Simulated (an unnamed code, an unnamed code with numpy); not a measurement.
# BN (6H polytype, cell built by hand): Seebeck coefficient, 300 K against p-type doping, fitted and tested on a withheld row

System: BN (6H polytype, cell built by hand), 6 B and 6 N in the cell, space group P6_3mc. Cell as run: a = 2.549, b = 2.549, c = 12.540 Å, angles 90.0, 90.0, 120.0°, 12 atoms. From the study “Band extrema and thermoelectric coefficients of BN (6H polytype, cell built by hand)”.

Method: DFT r2SCAN, scalar-relativistic, plane waves, PAW; PAW set soft_1 (unnamed code). Settings shared by all rows: cutoff 600 eV. Semilocal functionals usually give gaps that are too small, and light masses that are too light along with them. The cell was built by hand with ideal stacking and relaxed free-standing, without a substrate.

Boltzmann transport in rigid bands with a constant relaxation time, without phonon drag. Mean of the diagonal.

Results; the value marked ? is withheld:

| p-type doping (cm⁻³) | Seebeck coefficient, 300 K (μV/K) |
| --- | --- |
| 1.000e17 | 753.3 |
| 1.000e18 | 554.9 |
| 3.000e18 | 460.2 |
| 1.000e19 | ? |
| 3.000e19 | 261.5 |
| 1.000e20 | 159.9 |
| 3.000e20 | 85.3 |
| 1.000e21 | 48.7 |

**Question.** What Seebeck coefficient, 300 K should the row at p-type doping = 1.000e19 cm⁻³ hold? Fit a suitable law to the other rows.

**Law.** For a non-degenerate semiconductor the Seebeck coefficient moves by (k/e) ln 10 = 198 μV/K for each decade of carriers, a straight line in log10 n. Only rows with |S| over 200 μV/K (a picked bound, near the onset of degeneracy) and past any maximum of |S| are used. In symbols, S = c0 + c1 log10 n, with Seebeck coefficient, 300 K in μV/K.

**Fit.** Least squares on 4 rows: the means are 18.2385 for log10 n and 507.475 for the value; the sums about the means are Sxx = 3.18153 and Sxy = -631.68. So c1 = Sxy/Sxx = -198.546 and c0 = 507.475 − c1 × 18.2385 = 4128.66.

| p-type doping (cm⁻³) | log10 n | computed | fit | computed − fit |
| --- | --- | --- | --- | --- |
| 1.000e17 | 17 | 753.3 | 753.38 | -0.08 |
| 1.000e18 | 18 | 554.9 | 554.83 | 0.07 |
| 3.000e18 | 18.477 | 460.2 | 460.13 | 0.07 |
| 3.000e19 | 19.477 | 261.5 | 261.58 | -0.08 |

The slope is -199 μV/K a decade, 100 % of the non-degenerate 198.

**Prediction.** At p-type doping = 1.000e19 cm⁻³, log10 n = 19, so the law predicts 356.29 μV/K. The computed value is 356.3 μV/K, within one unit of its last digit of the prediction. The row lies between fitted rows, so this is an interpolation. The miss is of the size of the rounding of the printed values.

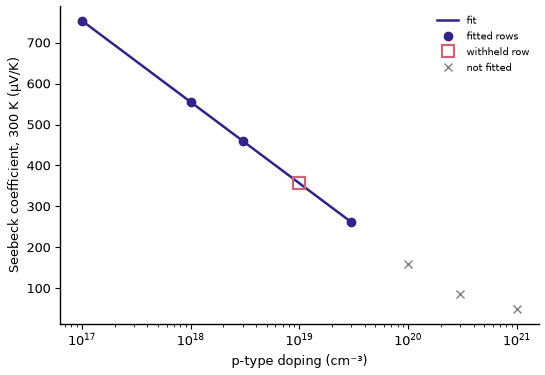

The rows, the fitted law and the withheld row.

Measured cost of this study's runs, whether or not they are used above (unnamed code, r2SCAN, BN, 12 atoms, k-mesh 9×9×2, cutoff 600 eV), all on 4 threads of Arm Neoverse V1, shared host:

| run | dense mesh | runs | wall time |
| --- | --- | --- | --- |
| SCF | – | 1 | 5.3 s |
| cell relaxation | – | 2 | 20 to 23 s each |
| SCF, dense-mesh levels and bands, from a saved state | 18×18×4 | 1 | 26 s |
| SCF and states at listed k-points, from a saved state | – | 1 | 19 s |

Each time is that of one step. Some steps read the files of earlier runs, which need not all be listed here.

[Hosts, paths, dates, database ids (printed as entryN), source tags and the programs' standing remarks are cut or masked in the printed files.]
